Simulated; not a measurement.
## Molecular dynamics, with input and output: AlF3 (part 3 of 3)

The same run, continued: AlF3; RKS PBE/def2-SVP. It belongs to a series of runs on one base structure; here: dynamics from the last frame of an earlier run.

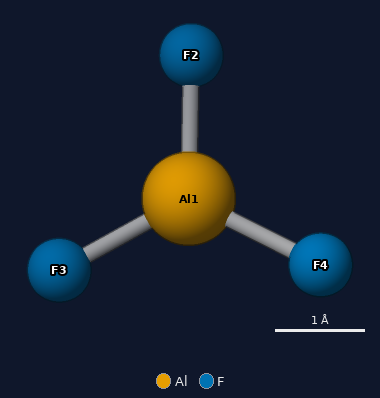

Figure 1. The geometry at step 115 of the log (ball-and-stick view, seen at an oblique angle; atoms are numbered from 1 in the order of the input).

### Trajectory as extended XYZ, continued
```
4
Properties=species:S:1:pos:R:3:forces:R:3 step=59 time_fs=59.0 energy=-14733.18243 temperature=198.3
Al   -0.5611    0.3899    0.4908    0.2744   0.1735   0.4838
F    -0.3861    0.5930    2.1350   -0.2049  -0.0216  -0.2210
F     0.6938   -0.2951   -0.3254    0.2885  -0.2463  -0.2213
F    -1.8524    0.9354   -0.3745   -0.3580   0.0943  -0.0416
4
Properties=species:S:1:pos:R:3:forces:R:3 step=63 time_fs=63.0 energy=-14733.16518 temperature=217.8
Al   -0.5660    0.4002    0.4883    1.2650  -0.4118   0.4969
F    -0.3872    0.5931    2.1263   -0.1935   0.0403  -0.0142
F     0.6886   -0.3219   -0.3255   -0.0318  -0.0391   0.0024
F    -1.8304    0.9261   -0.3822   -1.0397   0.4107  -0.4851
4
Properties=species:S:1:pos:R:3:forces:R:3 step=67 time_fs=67.0 energy=-14733.13993 temperature=178.1
Al   -0.5677    0.4091    0.4920    1.9014  -0.8843   0.0985
F    -0.3866    0.5999    2.1186   -0.1632   0.1110   0.3309
F     0.6854   -0.3535   -0.3234   -0.3928   0.2089   0.2612
F    -1.8133    0.9216   -0.3945   -1.3453   0.5643  -0.6906
4
Properties=species:S:1:pos:R:3:forces:R:3 step=71 time_fs=71.0 energy=-14733.14032 temperature=192.6
Al   -0.5603    0.4112    0.5009    1.6534  -0.9674  -0.7364
F    -0.3862    0.6074    2.1137   -0.1046   0.1806   0.7814
F     0.6814   -0.3830   -0.3202   -0.5449   0.3408   0.4015
F    -1.8057    0.9224   -0.4074   -1.0039   0.4461  -0.4464
4
Properties=species:S:1:pos:R:3:forces:R:3 step=75 time_fs=75.0 energy=-14733.14939 temperature=203.5
Al   -0.5460    0.4072    0.5075    0.8633  -0.7585  -1.5764
F    -0.3884    0.6157    2.1096   -0.0477   0.2364   1.1491
F     0.6738   -0.4100   -0.3177   -0.4553   0.3211   0.4004
F    -1.8022    0.9224   -0.4268   -0.3602   0.2009   0.0268
4
Properties=species:S:1:pos:R:3:forces:R:3 step=79 time_fs=79.0 energy=-14733.16936 temperature=163.2
Al   -0.5293    0.4009    0.5025    0.0326  -0.3166  -1.3789
F    -0.3926    0.6228    2.1129   -0.0540   0.1995   0.8440
F     0.6653   -0.4296   -0.3109   -0.0867   0.0966   0.1804
F    -1.7981    0.9248   -0.4443    0.1081   0.0205   0.3544
4
Properties=species:S:1:pos:R:3:forces:R:3 step=83 time_fs=83.0 energy=-14733.17806 temperature=197.7
Al   -0.5139    0.3918    0.4891   -0.7047   0.2719  -0.3297
F    -0.3989    0.6309    2.1197   -0.0826   0.0987   0.1522
F     0.6573   -0.4442   -0.2962    0.5399  -0.3366  -0.2386
F    -1.7882    0.9242   -0.4552    0.2474  -0.0340   0.4161
4
Properties=species:S:1:pos:R:3:forces:R:3 step=87 time_fs=87.0 energy=-14733.16493 temperature=158.6
Al   -0.5044    0.3848    0.4721   -1.0246   0.6698   0.7878
F    -0.4021    0.6401    2.1229   -0.1019  -0.0023  -0.4838
F     0.6546   -0.4615   -0.2807    1.0037  -0.6820  -0.5654
F    -1.7783    0.9254   -0.4557    0.1228   0.0144   0.2614
4
Properties=species:S:1:pos:R:3:forces:R:3 step=91 time_fs=91.0 energy=-14733.16044 temperature=154.4
Al   -0.5045    0.3846    0.4602   -0.4592   0.4778   1.5171
F    -0.4042    0.6508    2.1238   -0.1111  -0.0622  -0.8602
F     0.6565   -0.4835   -0.2702    0.9126  -0.6293  -0.5300
F    -1.7675    0.9249   -0.4460   -0.3423   0.2137  -0.1269
4
Properties=species:S:1:pos:R:3:forces:R:3 step=95 time_fs=95.0 energy=-14733.16084 temperature=210.6
Al   -0.5092    0.3842    0.4545    0.4589  -0.0034   1.7584
F    -0.4067    0.6652    2.1195   -0.1083  -0.0912  -0.9486
F     0.6657   -0.5096   -0.2591    0.4633  -0.3137  -0.2912
F    -1.7604    0.9302   -0.4308   -0.8138   0.4083  -0.5186
4
Properties=species:S:1:pos:R:3:forces:R:3 step=99 time_fs=99.0 energy=-14733.16247 temperature=225.1
Al   -0.5159    0.3849    0.4589    1.2644  -0.5523   1.4307
F    -0.4126    0.6815    2.1103   -0.0797  -0.0597  -0.6539
F     0.6753   -0.5364   -0.2445   -0.0819   0.0856  -0.0035
F    -1.7584    0.9380   -0.4143   -1.1028   0.5264  -0.7732
4
Properties=species:S:1:pos:R:3:forces:R:3 step=103 time_fs=103.0 energy=-14733.17116 temperature=254.2
Al   -0.5200    0.3857    0.4694    1.4000  -0.8623   0.4900
F    -0.4212    0.6973    2.0954   -0.0220   0.0474   0.0013
F     0.6808   -0.5618   -0.2256   -0.4765   0.3878   0.1913
F    -1.7674    0.9483   -0.4023   -0.9015   0.4272  -0.6825
4
Properties=species:S:1:pos:R:3:forces:R:3 step=107 time_fs=107.0 energy=-14733.17221 temperature=251.0
Al   -0.5212    0.3822    0.4801    0.9308  -0.8434  -0.7040
F    -0.4314    0.7136    2.0803    0.0395   0.1735   0.7177
F     0.6878   -0.5794   -0.2062   -0.6998   0.5502   0.2822
F    -1.7875    0.9618   -0.3955   -0.2704   0.1197  -0.2959
4
Properties=species:S:1:pos:R:3:forces:R:3 step=111 time_fs=111.0 energy=-14733.15868 temperature=211.5
Al   -0.5207    0.3736    0.4901    0.1403  -0.5097  -1.5514
F    -0.4377    0.7290    2.0738    0.0739   0.2472   1.1232
F     0.6872   -0.5916   -0.1879   -0.6875   0.5185   0.2497
F    -1.8095    0.9798   -0.3938    0.4733  -0.2560   0.1785
4
Properties=species:S:1:pos:R:3:forces:R:3 step=115 time_fs=115.0 energy=-14733.15049 temperature=237.0
Al   -0.5177    0.3613    0.4907   -0.7826   0.2245  -1.2465
F    -0.4389    0.7501    2.0791    0.0653   0.1388   0.7099
F     0.6787   -0.5984   -0.1673   -0.3294   0.2060   0.0179
F    -1.8305    0.9948   -0.3922    1.0467  -0.5692   0.5187
4
Properties=species:S:1:pos:R:3:forces:R:3 step=119 time_fs=119.0 energy=-14733.13111 temperature=220.5
Al   -0.5132    0.3496    0.4789   -1.6279   1.1763   0.0381
F    -0.4462    0.7729    2.0902    0.0497  -0.1185  -0.2079
F     0.6663   -0.5984   -0.1476    0.3591  -0.3663  -0.3832
F    -1.8393    1.0030   -0.3861    1.2191  -0.6915   0.5530
4
Properties=species:S:1:pos:R:3:forces:R:3 step=123 time_fs=123.0 energy=-14733.11198 temperature=96.2
Al   -0.5172    0.3448    0.4716   -1.8083   1.6167   1.0209
F    -0.4532    0.7943    2.1001    0.0378  -0.3064  -0.8178
F     0.6565   -0.5980   -0.1336    0.7482  -0.6932  -0.5923
F    -1.8374    1.0001   -0.3795    1.0223  -0.6172   0.3892
4
Properties=species:S:1:pos:R:3:forces:R:3 step=126 time_fs=126.0 energy=-14733.13689 temperature=169.1
Al   -0.5272    0.3459    0.4774   -1.2853   1.3528   1.1487
F    -0.4573    0.8065    2.1025    0.0288  -0.3198  -0.8080
F     0.6538   -0.5973   -0.1274    0.6050  -0.5873  -0.5077
F    -1.8286    0.9929   -0.3735    0.6515  -0.4458   0.1670
4
Properties=species:S:1:pos:R:3:forces:R:3 step=130 time_fs=130.0 energy=-14733.17152 temperature=338.7
Al   -0.5497    0.3481    0.4915    0.2004   0.4263   1.1162
F    -0.4586    0.8191    2.1026   -0.0002  -0.2582  -0.5591
F     0.6545   -0.6018   -0.1211    0.0267  -0.1440  -0.1924
F    -1.8119    0.9690   -0.3652   -0.2269  -0.0242  -0.3647
4
Properties=species:S:1:pos:R:3:forces:R:3 step=134 time_fs=134.0 energy=-14733.14772 temperature=356.8
Al   -0.5717    0.3557    0.5159    1.7888  -0.7290   0.6670
F    -0.4560    0.8320    2.0995   -0.0010  -0.0595   0.0869
F     0.6548   -0.6075   -0.1176   -0.6329   0.3725   0.1932
F    -1.7986    0.9355   -0.3582   -1.1549   0.4160  -0.9471
4
Properties=species:S:1:pos:R:3:forces:R:3 step=138 time_fs=138.0 energy=-14733.11600 temperature=340.7
Al   -0.5778    0.3616    0.5458    2.1067  -1.3431  -0.5734
F    -0.4495    0.8459    2.0926    0.0661   0.2630   1.0887
F     0.6487   -0.6124   -0.1182   -0.9192   0.6268   0.4413
F    -1.7971    0.9021   -0.3595   -1.2536   0.4532  -0.9566
4
Properties=species:S:1:pos:R:3:forces:R:3 step=142 time_fs=142.0 energy=-14733.10744 temperature=449.1
Al   -0.5748    0.3580    0.5775    0.9880  -1.2450  -2.3415
F    -0.4481    0.8595    2.0866    0.1647   0.6534   2.2228
F     0.6256   -0.6124   -0.1127   -0.6707   0.4649   0.4242
F    -1.8107    0.8749   -0.3703   -0.4819   0.1266  -0.3054
4
Properties=species:S:1:pos:R:3:forces:R:3 step=146 time_fs=146.0 energy=-14733.10653 temperature=476.9
Al   -0.5669    0.3473    0.6000   -0.4859  -0.5190  -2.8451
F    -0.4523    0.8824    2.0927    0.1973   0.7569   2.4225
F     0.5915   -0.6070   -0.1042    0.0442  -0.0831   0.1160
F    -1.8297    0.8493   -0.3767    0.2443  -0.1548   0.3065
4
Properties=species:S:1:pos:R:3:forces:R:3 step=150 time_fs=150.0 energy=-14733.12205 temperature=565.0
Al   -0.5616    0.3355    0.6055   -1.7943   0.9302  -1.1942
F    -0.4562    0.9159    2.1198    0.1156   0.2770   1.0672
F     0.5573   -0.5962   -0.0940    1.1073  -0.9422  -0.4631
F    -1.8444    0.8250   -0.3802    0.5714  -0.2650   0.5902
4
Properties=species:S:1:pos:R:3:forces:R:3 step=154 time_fs=154.0 energy=-14733.08542 temperature=387.3
Al   -0.5599    0.3267    0.6020   -2.3740   2.0441   0.7011
F    -0.4576    0.9522    2.1489    0.0467  -0.2868  -0.3612
F     0.5322   -0.5992   -0.0902    1.8417  -1.5470  -0.8722
F    -1.8512    0.7982   -0.3744    0.4855  -0.2103   0.5323
4
Properties=species:S:1:pos:R:3:forces:R:3 step=158 time_fs=158.0 energy=-14733.09862 temperature=339.8
Al   -0.5729    0.3267    0.6037   -1.4495   1.8364   1.4794
F    -0.4538    0.9835    2.1741   -0.0265  -0.6432  -1.2181
F     0.5266   -0.6165   -0.0924    1.3577  -1.1331  -0.5420
F    -1.8568    0.7746   -0.3644    0.1183  -0.0602   0.2806
4
Properties=species:S:1:pos:R:3:forces:R:3 step=162 time_fs=162.0 energy=-14733.13033 temperature=388.5
Al   -0.5959    0.3358    0.6150    0.2531   0.7740   1.3156
F    -0.4460    1.0096    2.1825   -0.0951  -0.7069  -1.3634
F     0.5326   -0.6380   -0.0944    0.2802  -0.2083   0.1426
F    -1.8605    0.7528   -0.3534   -0.4382   0.1412  -0.0948
4
Properties=species:S:1:pos:R:3:forces:R:3 step=166 time_fs=166.0 energy=-14733.11513 temperature=414.9
Al   -0.6200    0.3530    0.6326    1.7550  -0.5288   0.4727
F    -0.4395    1.0237    2.1735   -0.1060  -0.4704  -0.8615
F     0.5473   -0.6600   -0.0901   -0.7877   0.7165   0.7810
F    -1.8694    0.7345   -0.3431   -0.8613   0.2828  -0.3922
```

This output came from the following input.

### Input
```yaml
crystal:
  periodic: [false, false, false]
  atoms:
    - { symbol: Al, position_ang: [-0.481383, 0.448397, 0.462352] }
    - { symbol: F, position_ang: [-0.493481, 0.561301, 2.123977] }
    - { symbol: F, position_ang: [0.827043, -0.158374, -0.403874] }
    - { symbol: F, position_ang: [-1.927042, 0.912481, -0.21615] }
basis:
  gaussian: { orbitals: def2-SVP }
hamiltonian:
  xc: pbe
md:
  timestep: 1.0
  n_steps: 166
  ensemble: nvt_langevin
  temperature: 200.0
  initial_velocities: maxwell_boltzmann
  seed: 29060
  friction: 0.01
  temperature_schedule:
    - { n_steps: 41, end_temperature: 200.0 }
    - { n_steps: 125, end_temperature: 400.0 }
```

Run as:
```bash
dft run input.yaml --threads 1 --pin off --max-ram 2048MiB --backend cpu --events-out ev --progress --plain --runs-dir out
```

### Key numbers

- outcome: finished
- mean temperature over the second half: 296 K
- trajectory: 166 steps, 166 fs
- ensemble: nvt_langevin
- temperature in the input: 200.0 K
- time step: 1.0 fs
- potential energy (last step): −14733.1152 eV
- mean-field energy (last step): −14733.1152 eV
- largest force (length of the vector) (last step): 1.893 eV/Å
- hardware: 1 thread of Arm Neoverse V1, 24 GiB of memory available, shared host
- wall time: 2.8 min
- peak memory: 0.1 GiB

### Remarks

So short a trajectory is not equilibrated. The logged temperature at the start can lie below the typed one, since it is counted over all degrees of freedom. The thermostat's set value was ramped during the run, so the run isn't at equilibrium.
